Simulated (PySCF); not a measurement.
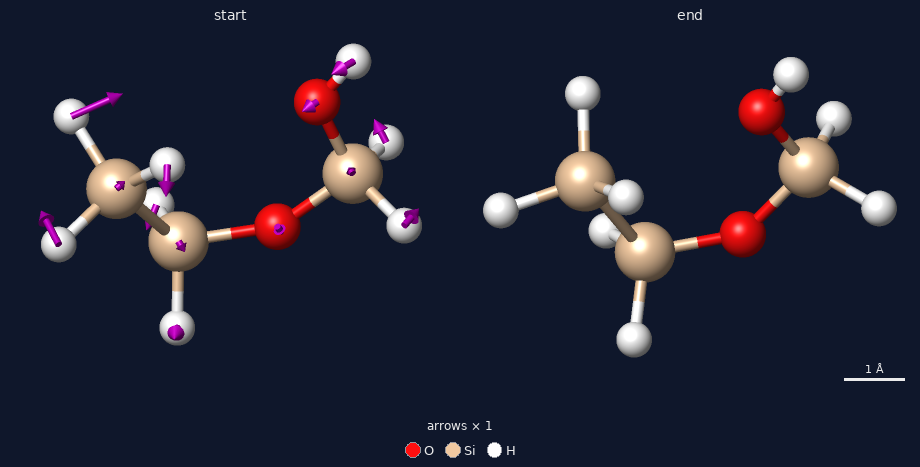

The structure of Si3H8O2 before (left) and after (right) a relaxation, at one scale. The purple arrows give the displacements, at their true length.

Style: ball-and-stick. Shown from a free direction.

The start comes from GFN2-xTB. Its atoms were then displaced at random by about 0.01 Å.

Theory: PBE0-D3(BJ)/def2-SVP geometry optimisation, gas phase (PySCF 2.14.0, density-fitted response routines). 

What changed between the two?

Answer. An H atom moves most after the best rigid fit: 0.94 Å. Largest moves by element: H 0.94 Å, O 0.34 Å, Si 0.21 Å. Some distances before and after: Si–Si 2.272 → 2.350 Å, O–Si 1.595 → 1.643 Å, H–Si 1.455 → 1.500 Å, O–Si 1.623 → 1.664 Å. Among the angles between lasting bonds that change: Si–O–Si 151.5° → 139.9°, O–Si–H 99.7° → 107.8°, Si–Si–H 117.9° → 110.0°. Among other motions, groups turn about Si–Si by about 40°. Over 15 geometry steps the energy falls by 46.1 kJ/mol.

Run time: the PBE0-D3(BJ)/def2-SVP geometry optimisation behind this (13 atoms in its input) took 89 s (wall time) on one thread of Arm Neoverse V1, with a peak memory of 0.51 GiB. The host was shared with other jobs, which can slow a run.
